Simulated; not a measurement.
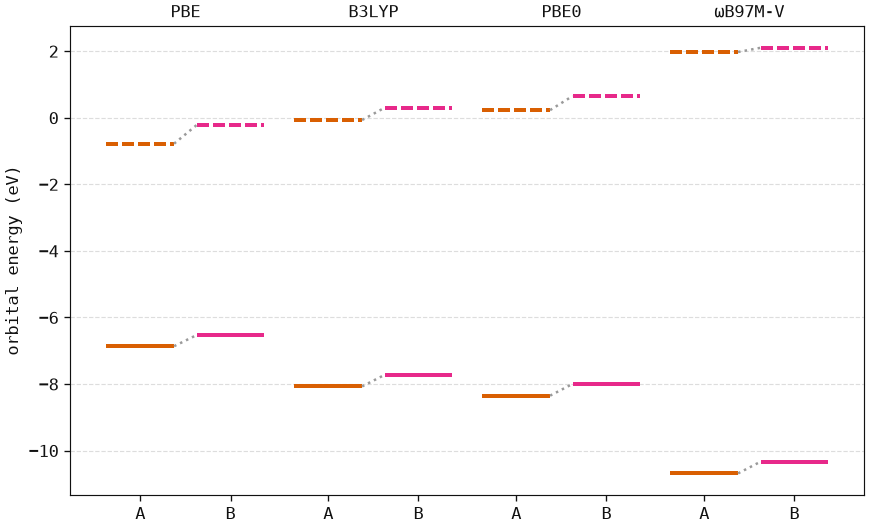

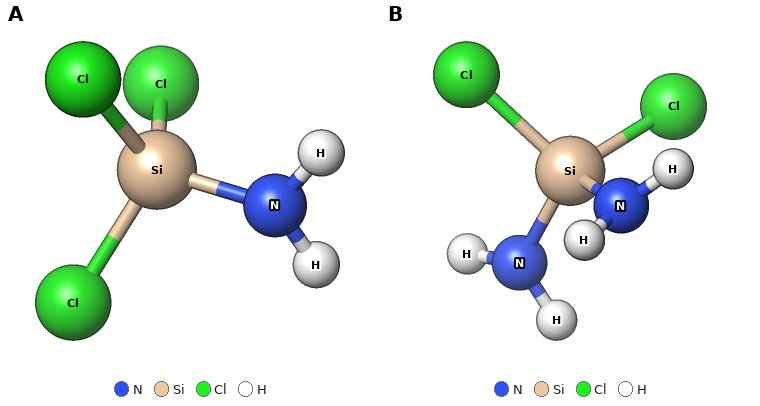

One change: A, SiNH₂Cl₃ (SMILES N[Si](Cl)(Cl)Cl), becomes B, SiN₂H₄Cl₂ (SMILES N[Si](N)(Cl)Cl). Cl on Si is replaced by NH₂. HOMO (solid) and LUMO (dashed) computed in def2-TZVPP at PBE0-D4/def2-TZVP geometries, both minima by their frequencies, gas phase. Empty levels above zero depend strongly on the basis.

Question: What does the change do to HOMO and LUMO?

Answer: PBE: the HOMO rises by 0.33 eV, the LUMO rises by 0.56 eV, and the separation goes from 6.08 to 6.31 eV. B3LYP: the HOMO rises by 0.35 eV, the LUMO rises by 0.37 eV, and the separation goes from 8.00 to 8.03 eV. PBE0: the HOMO rises by 0.35 eV, the LUMO rises by 0.42 eV, and the separation goes from 8.58 to 8.65 eV. ωB97M-V: the HOMO rises by 0.35 eV, the LUMO rises by 0.13 eV, and the separation goes from 12.66 to 12.43 eV.

Question: Do the functionals agree on the effect?

Answer: They agree on the direction for both levels; the HOMO shift lies between 0.33 and 0.35 eV and the LUMO shift between 0.13 and 0.56 eV, while the separations themselves differ by up to 6.6 eV between functionals.
